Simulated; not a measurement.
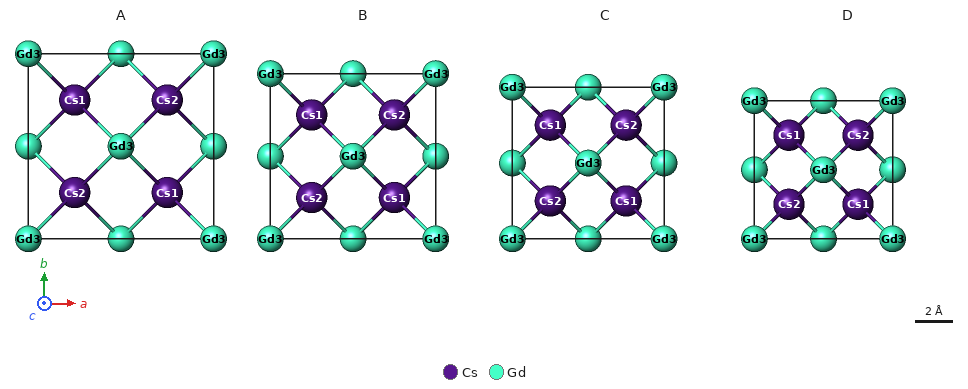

4 geometries from one relaxation of solid Cs$_{2}$Gd (a generated structure, set up in Fm-3m) (coarse preliminary run), in shuffled order. A ball-and-stick model of the conventional cell (4 times the calculation's cell), seen along the c axis. Lengths and directions refer to the drawn axes.

The calculation used an electronic-structure code, DFT PBE, scalar-relativistic, plane waves, PAW. (plane-wave cutoff 420 eV; k-point mesh 4 × 4 × 4; occupations gaussian; smearing width 0.1 eV; collinear spin; cell and atoms relaxed; force threshold 0.04 eV/Å; at most 70 steps)

Order the frames from highest to lowest energy.

D, C, B, A. They are steps 0, 2, 4, 9, at +2.622 eV per cell of the calculation, +1.371 eV per cell of the calculation, +0.767 eV per cell of the calculation relative to the last. The atoms keep their places relative to the cell (all moves are under 0.005 Å). Cell: a = b = c 7.534 → 10.096 Å (+34.0 %). Volume +140.6 %. Among the contacts that change: Cs1–Gd3 3.262 → 4.372 Å. The space group stays Fm-3m (No. 225). After 7 accepted moves (9 points after the start) the energy has fallen by 2.622 eV per cell of the calculation. All forces vanish by symmetry, so only the cell relaxes. Pressure: 8.56 GPa at the start and 0.24 GPa at the end. The SCF was repeated twice at an unchanged geometry on a basis and grid sized afresh for the cell, which shifted the energy by 0.295 eV per cell of the calculation at most. The run may lie on a higher electronic state than the lowest, so the end point isn't shown to be the ground-state structure.

Timing: the PBE cell relaxation behind this (3 atoms in its input) needed 1.8 min on one thread of Arm Neoverse V1, with a peak memory of 0.57 GiB. The command was `dft run input.yaml --threads 1 --pin off --max-ram 2560MiB --backend cpu --events-out ev --progress --plain --runs-dir out`. The host was shared, and the program was a development build.
